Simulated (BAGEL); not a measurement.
# B3LYP/def2-SVP (density fitting with qzvpp-jkfit) run of [CHN2S2]+ (SMILES [cH+]1snns1)

Aim: the energy change on altering one bond length of [CHN2S2]+ at B3LYP/def2-SVP (density fitting with qzvpp-jkfit), from 2 runs. 

Program for the calculation: BAGEL 1.2.2.

3 further runs of the same task are left out: 2 that didn't finish, 1 set aside as unsound or not needed.

## Step 1: The system as given

[CHN2S2]+: 6 atoms, total charge +1, spin state singlet. As SMILES, `[cH+]1snns1`. The coordinates come from a GFN2-xTB relaxation.

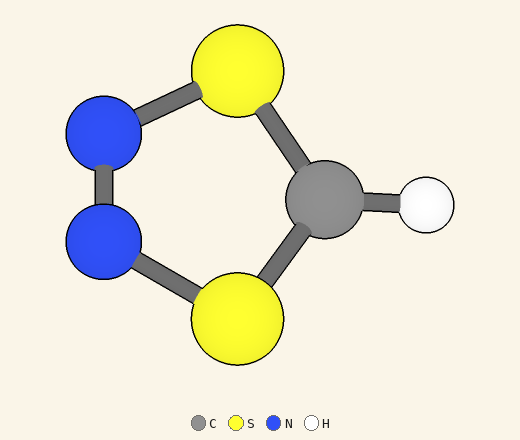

Viewed from a chosen angle; carbon grey, sulfur yellow, nitrogen blue, hydrogen white.

## Step 2: A single-point energy at B3LYP/def2-SVP (density fitting with qzvpp-jkfit)

File dft.json:

```json
{ "bagel" : [

{
  "title" : "molecule",
  "basis" : "svp",
  "df_basis" : "qzvpp-jkfit",
  "angstrom" : true,
  "geometry" : [
    { "atom" : "C", "xyz" : [      -0.546350,       0.670170,       0.290900 ] },
    { "atom" : "S", "xyz" : [      -0.291530,      -0.759050,       1.155990 ] },
    { "atom" : "N", "xyz" : [       0.729350,      -1.380590,       0.046610 ] },
    { "atom" : "N", "xyz" : [       0.990110,      -0.729470,      -0.962790 ] },
    { "atom" : "S", "xyz" : [       0.309340,       0.737850,      -1.165280 ] },
    { "atom" : "H", "xyz" : [      -1.190920,       1.461090,       0.634570 ] }
  ]
},

{ "title" : "ks", "xc_func" : "b3lyp", "charge" : 1 },

{ "title" : "print", "file" : "orbitals.molden", "orbitals" : true }

]}
```

Started as:

```bash
$ BAGEL_NUM_THREADS=1 BAGEL dft.json > dft.out
```

The log of the run:

```text
* using 1 threads per process

  ===============================================================
  ===============================================================

  *** Geometry ***

  { "atom" : "C", "xyz" : [     -1.032452,      1.266438,      0.549721 ] },
  { "atom" : "S", "xyz" : [     -0.550912,     -1.434397,      2.184505 ] },
  { "atom" : "N", "xyz" : [      1.378272,     -2.608937,      0.088080 ] },
  { "atom" : "N", "xyz" : [      1.871037,     -1.378499,     -1.819409 ] },
  { "atom" : "S", "xyz" : [      0.584568,      1.394334,     -2.202060 ] },
  { "atom" : "H", "xyz" : [     -2.250513,      2.761060,      1.199164 ] },

  Number of auxiliary basis functions:      503

  Since a DF basis is specified, we compute 2- and 3-index integrals:
    o Being stored without compression. Storage requirement is 0.028 GB

  Number of basis functions:       83
  Number of electrons      :       53

    * METHOD: MOLECULE                             0.39

  *** Kohn-Sham DFT ***

    * Removing 12161 points whose weight is below 1.00e-10
    * Grid points: 77275

  === Nuclear Repulsion ===
   279.9987360192

       - DIIS with orbital gradients will be used.

  === KS iteration (b3lyp / svp) ===
      0       -919.05382297          0.14481706           0.47
      1       -907.06057384          0.17424771           0.45
      2       -901.65847901          0.19644955           0.45
      3       -935.03401330          0.10873440           0.45
      4       -938.24566289          0.08186443           0.45
      5       -943.02085529          0.03593167           0.45
      6       -943.18270018          0.03482464           0.45
      7       -943.84760880          0.00796662           0.45
      8       -943.85104667          0.00723469           0.45
      9       -943.87767065          0.00165408           0.45
     10       -943.87896749          0.00075296           0.45
     11       -943.87925401          0.00033970           0.45
     12       -943.87931081          0.00005979           0.45
     13       -943.87931062          0.00006144           0.45
     14       -943.87931283          0.00000767           0.45
     15       -943.87931287          0.00000328           0.45
     16       -943.87931288          0.00000129           0.45
     17       -943.87931288          0.00000062           0.45
     18       -943.87931288          0.00000028           0.45
     19       -943.87931288          0.00000006           0.45
     20       -943.87931288          0.00000008           0.45
     21       -943.87931288          0.00000002           0.45
     22       -943.87931288          0.00000001           0.45
    * SCF iteration converged.

    * Permanent dipole moment:
           (    0.952575,    -1.169525,    -0.507521) a.u.

    * METHOD: KS                                  10.92

    * METHOD: PRINT                                0.03

  ===============================================================
```

It took 12 s on 1 thread of Arm Neoverse N1, shared host; peak memory 0.34 GiB.

## Step 3: The distorted shape, same level

File input.json:

```json
{ "bagel" : [

{
  "title" : "molecule",
  "basis" : "svp",
  "df_basis" : "qzvpp-jkfit",
  "angstrom" : true,
  "geometry" : [
    { "atom" : "C", "xyz" : [   -0.449680,    0.551551,    0.239358 ] },
    { "atom" : "S", "xyz" : [   -0.194860,   -0.877669,    1.104448 ] },
    { "atom" : "N", "xyz" : [    0.826020,   -1.499209,   -0.004932 ] },
    { "atom" : "N", "xyz" : [    1.086780,   -0.848089,   -1.014332 ] },
    { "atom" : "S", "xyz" : [    0.406010,    0.619231,   -1.216822 ] },
    { "atom" : "H", "xyz" : [   -1.190920,    1.461090,    0.634570 ] }
  ]
},
{
  "title" : "ks",
  "xc_func" : "b3lyp",
  "charge" : 1
},
{
  "title" : "print",
  "file" : "orbitals.molden",
  "orbitals" : true
}

]}
```

Started as:

```bash
$ BAGEL_NUM_THREADS=1 BAGEL input.json > input.out
```

The log of the run:

```text
* using 1 threads per process

  ===============================================================
  ===============================================================

  *** Geometry ***

  { "atom" : "C", "xyz" : [     -0.849772,      1.042280,      0.452321 ] },
  { "atom" : "S", "xyz" : [     -0.368232,     -1.658554,      2.087104 ] },
  { "atom" : "N", "xyz" : [      1.560952,     -2.833094,     -0.009320 ] },
  { "atom" : "N", "xyz" : [      2.053717,     -1.602656,     -1.916810 ] },
  { "atom" : "S", "xyz" : [      0.767248,      1.170177,     -2.299460 ] },
  { "atom" : "H", "xyz" : [     -2.250513,      2.761060,      1.199164 ] },

  Number of auxiliary basis functions:      503

  Since a DF basis is specified, we compute 2- and 3-index integrals:
    o Being stored without compression. Storage requirement is 0.028 GB

  Number of basis functions:       83
  Number of electrons      :       53

    * METHOD: MOLECULE                             0.39

  *** Kohn-Sham DFT ***

    * Removing 11989 points whose weight is below 1.00e-10
    * Grid points: 77447

  === Nuclear Repulsion ===
   279.1641338052

       - DIIS with orbital gradients will be used.

  === KS iteration (b3lyp / svp) ===
      0       -919.22683577          0.14438897           0.49
      1       -907.25129129          0.17413361           0.48
      2       -902.92011234          0.20320048           0.47
      3       -938.13717061          0.07399422           0.47
      4       -939.23363821          0.07895040           0.47
      5       -943.68830541          0.01725131           0.47
      6       -943.81941700          0.00934878           0.47
      7       -943.83880187          0.00716176           0.47
      8       -943.86614174          0.00252937           0.47
      9       -943.86859097          0.00156882           0.48
     10       -943.86963297          0.00055852           0.47
     11       -943.86978582          0.00011513           0.47
     12       -943.86979409          0.00005327           0.46
     13       -943.86979434          0.00005085           0.46
     14       -943.86979552          0.00002947           0.46
     15       -943.86979599          0.00000716           0.46
     16       -943.86979602          0.00000214           0.47
     17       -943.86979602          0.00000116           0.46
     18       -943.86979602          0.00000061           0.47
     19       -943.86979602          0.00000018           0.47
     20       -943.86979602          0.00000018           0.46
     21       -943.86979602          0.00000011           0.47
     22       -943.86979602          0.00000004           0.46
     23       -943.86979602          0.00000003           0.47
     24       -943.86979602          0.00000001           0.46
    * SCF iteration converged.

    * Permanent dipole moment:
           (    1.008190,    -1.237765,    -0.537171) a.u.

    * METHOD: KS                                  12.24

    * METHOD: PRINT                                0.03

  ===============================================================
```

Wall time 13 s (1 thread of Arm Neoverse N1, shared host); peak memory 0.34 GiB.

## Step 4: Results

Level: B3LYP/def2-SVP (density fitting with qzvpp-jkfit).

| quantity | value |
| --- | --- |
| first shape: total energy | -943.87931 Eh |
| first shape: HOMO energy | -13.71 eV |
| first shape: LUMO energy | -9.34 eV |
| first shape: HOMO–LUMO gap | 4.37 eV |
| distorted shape: total energy | -943.86980 Eh |
| distorted shape: HOMO energy | -13.66 eV |
| distorted shape: LUMO energy | -9.25 eV |
| distorted shape: HOMO–LUMO gap | 4.41 eV |
| energy change with the C1–H6 bond stretched from 1.077 to 1.238 Å | 0.259 eV |

With the C1–H6 bond stretched from 1.077 to 1.238 Å the energy rises by 0.26 eV (6.0 kcal/mol). The first shape isn't relaxed at this level, so the change isn't measured from a minimum.
